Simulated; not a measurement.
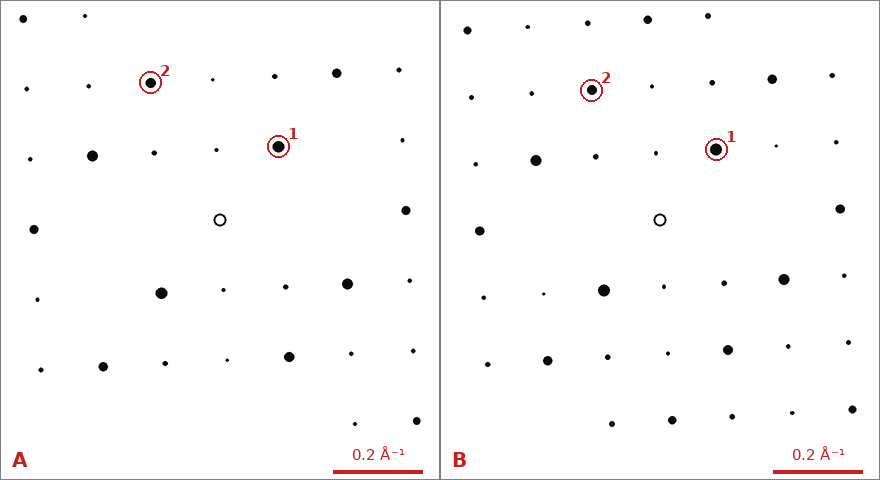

Kinematic electron diffraction patterns (120 kV, B = 0.5 Å², same scale) along [010] of the run's own cell, for the start and the end of one relaxation of RbH2 with the program, DFT PBE, scalar-relativistic, plane waves, PAW. k mesh 6×6×6. The start is a generated model structure, and the relaxation ends in the nearest stationary point of its symmetry, not necessarily the ground state. Spot 1 is -1 0 -1 and spot 2 is -2 0 1 in both.

Start structure:

```
Rb H
1.0
     7.26655    0.00000    0.00000
    -3.63327    6.29301    0.00000
     0.00000    0.00000    7.12043
Rb H
3 6
Direct
  0.30885 0.00000 0.33333
  0.00000 0.30885 0.66667
  0.69115 0.69115 0.00000
  0.50690 0.54760 0.46035
  0.45240 0.95930 0.79368
  0.04070 0.49310 0.12702
  0.54760 0.50690 0.53965
  0.95930 0.45240 0.20632
  0.49310 0.04070 0.87298
```

> Which pattern belongs to the start structure, and which to the relaxed one?

A is the start: its cell gives d(1) = 4.715 Å, d(2) = 2.878 Å and an angle of 65.3°. B is the relaxed structure, with d(1) = 4.913 Å (+4.2 %), d(2) = 3.014 Å (+4.7 %) and 66.2°.

> Summarise the relaxation behind the change.

The volume changed by +13.8 % to 41.17 Å³ an atom; with the mean shift removed, the atoms moved by up to 0.14 Å relative to the cell; the space group stayed P3_121 (No. 152); the free energy fell by 4.8 meV an atom. Relaxed cell: a = 7.633 Å, b = 7.633 Å, c = 7.344 Å, α = 90.00°, β = 90.00°, γ = 120.00°.

Run time: the PBE cell relaxation behind this (9 atoms in its input) took 5.1 min of wall time on one thread of Intel Xeon Platinum 8259CL (Skylake/Cascade Lake), with a peak memory of 0.68 GiB. Command: `dft run input.yaml --threads 1 --pin off --max-ram 2560MiB --backend cpu --events-out ev --progress --plain --runs-dir out`. The host was shared, so the time is rough. The program was a development build.
